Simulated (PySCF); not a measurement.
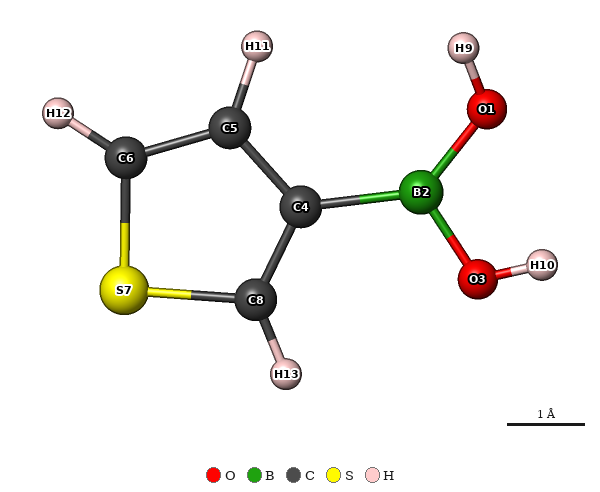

The input geometry (ball-and-stick view, seen on its broad side; atoms are numbered from 1 in the order of the input). Bond lengths as drawn: B–C 1.61 Å, B–O 1.36 to 1.40 Å, C–C 1.37 to 1.43 Å, C–H 1.06 to 1.13 Å, C–S 1.75 to 1.77 Å and H–O 0.88 to 0.94 Å.

Run report: C$_{4}$H$_{5}$BO$_{2}$S, NMR shielding calculation

The run: NMR shielding calculation of C$_{4}$H$_{5}$BO$_{2}$S (thiophene-3-boronic acid). Method and program: GIAO PBE/pcSseg-1 NMR shielding, non-relativistic, gas phase (PySCF 2.14.0).

The geometry comes from this level: GFN2-xTB, MD frame at 2850 fs, 500 K. Figures and captions count atoms from 1; the log counts them from 0 in places.

Log:
```
coarse grid: 12328 points
cycle   1  E = -728.0776684644  dE =  1.209e+00  |g| = 1.096e+00  |ddm| = 3.609e+00
cycle   2  E = -727.4129517082  dE =  6.647e-01  |g| = 2.067e+00  |ddm| = 2.512e+00
cycle   3  E = -728.2894780560  dE = -8.765e-01  |g| = 2.184e-01  |ddm| = 1.995e+00
cycle   4  E = -728.2961478274  dE = -6.670e-03  |g| = 1.717e-01  |ddm| = 3.918e-01
cycle   5  E = -728.3032090288  dE = -7.061e-03  |g| = 6.217e-02  |ddm| = 1.911e-01
cycle   6  E = -728.3040989197  dE = -8.899e-04  |g| = 2.398e-02  |ddm| = 7.557e-02
cycle   7  E = -728.3042382807  dE = -1.394e-04  |g| = 9.027e-03  |ddm| = 2.985e-02
cycle   8  E = -728.3042597774  dE = -2.150e-05  |g| = 2.652e-03  |ddm| = 1.060e-02
cycle   9  E = -728.3042611698  dE = -1.392e-06  |g| = 9.617e-04  |ddm| = 2.832e-03
final grid: 117064 points
cycle  10  E = -728.3969173438  dE = -2.076e-05  |g| = 1.595e-02  |ddm| = 3.928e-02
cycle  11  E = -728.3966711947  dE =  2.461e-04  |g| = 3.489e-02  |ddm| = 4.442e-02
cycle  12  E = -728.3969694095  dE = -2.982e-04  |g| = 4.790e-03  |ddm| = 3.634e-02
cycle  13  E = -728.3969764348  dE = -7.025e-06  |g| = 1.171e-03  |ddm| = 5.884e-03
cycle  14  E = -728.3969767386  dE = -3.037e-07  |g| = 5.153e-04  |ddm| = 1.589e-03
cycle  15  E = -728.3969768084  dE = -6.984e-08  |g| = 1.582e-04  |ddm| = 6.266e-04
cycle  16  E = -728.3969768146  dE = -6.224e-09  |g| = 5.401e-05  |ddm| = 1.887e-04
cycle  17  E = -728.3969768153  dE = -6.719e-10  |g| = 1.538e-05  |ddm| = 5.658e-05
```

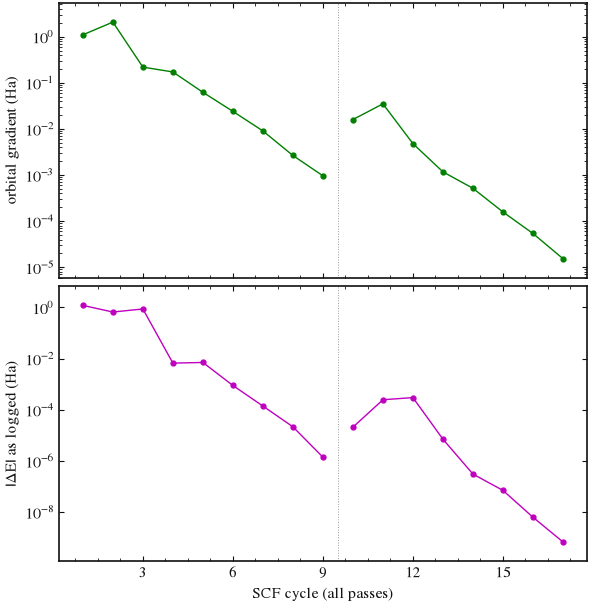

Convergence of the self-consistent field: orbital gradient and size of the energy change against the SCF cycle. The dotted line marks the change from a coarse to the final integration grid. The first 9 cycles use a coarse grid, the final grid takes over at cycle 10, and the field converges after 17 cycles in all.

```
converged SCF energy = -728.3969768153

GIAO shielding tensors (ppm)
atom      isotropic    diamagn.    paramagn.     s11        s22        s33       span
  0 O      234.732     388.704    -153.972    143.191    276.187    284.817    141.626
  1 B       69.961     195.860    -125.899     59.865     66.072     83.947     24.082
  2 O      200.642     388.978    -188.337     76.047    250.830    275.048    199.002
  3 C       51.436     252.482    -201.046    -13.066     11.620    155.755    168.821
  4 C       41.762     251.201    -209.438    -39.918     32.223    132.982    172.901
  5 C       38.572     262.994    -224.422    -46.839     36.528    126.025    172.864
  6 S      178.652    1055.238    -876.586     23.720    146.612    365.624    341.904
  7 C       34.842     249.447    -214.605    -50.428     27.714    127.239    177.667
  8 H       28.005      32.790      -4.785     20.955     23.946     39.115     18.160
  9 H       29.439      38.109      -8.670     23.723     26.891     37.702     13.980
 10 H       23.561      30.152      -6.591     19.866     23.997     26.819      6.954
 11 H       23.843      29.924      -6.082     21.709     23.819     26.000      4.291
 12 H       23.710      31.373      -7.663     20.301     22.682     28.145      7.844
```

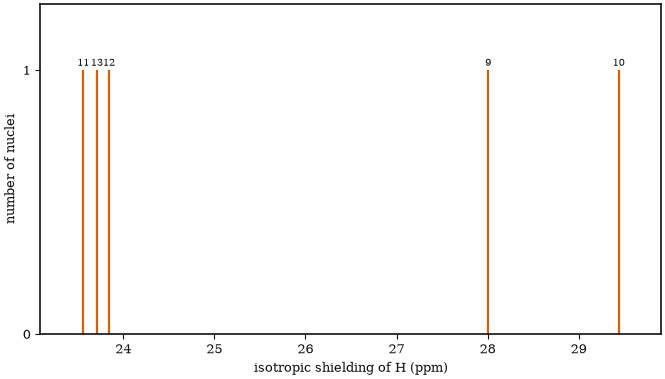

Isotropic shieldings of the hydrogen nuclei in this fixed geometry, labelled by atom number; shielding grows to the right, so chemical shift grows to the left. The least shielded is H11 (23.6 ppm), the most shielded H10 (29.4 ppm).

The run was set up as follows.

Input file:
```
{"job": {"kind": "nmr", "xc": "PBE", "basis": "pcSseg-1", "pop": false}, "charge": 0, "multiplicity": 1}
O      1.379653     0.603358     0.468605
B      0.147664     0.572937    -0.201181
O     -0.726322    -0.154560     0.550883
C     -0.426900     1.163444    -1.578775
C      0.286740     1.995078    -2.438625
C     -0.430169     2.455967    -3.583989
S     -2.012728     1.670278    -3.581549
C     -1.704070     0.943093    -2.018487
H      1.978521     1.323582     0.349380
H     -0.345269    -0.409989     1.298450
H      1.390642     2.144389    -2.278323
H     -0.126582     3.104424    -4.374920
H     -2.495111     0.348293    -1.642356
```

The first line tells a small driver script what to run in PySCF; the rest is the geometry in Å.

Launch command:
```bash
OMP_NUM_THREADS=1 python <driver script> task.json out
```

Key numbers:

| quantity | value |
| --- | --- |
| outcome | converged |
| total energy | −728.396977 hartree |
| HOMO | −5.78 eV |
| LUMO | −1.83 eV |
| dipole moment | 1.77 D |
| isotropic shielding, O | 200.6 to 234.7 ppm |
| isotropic shielding, B | 70.0 ppm |
| isotropic shielding, C | 34.8 to 51.4 ppm |
| isotropic shielding, S | 178.7 ppm |
| isotropic shielding, H | 23.6 to 29.4 ppm |
| hardware | 1 CPU thread, shared host |
| wall time | 29 s |
| peak memory | 0.6 GiB |

Hardware: one thread of Arm Neoverse V1. The machine was shared with other jobs.
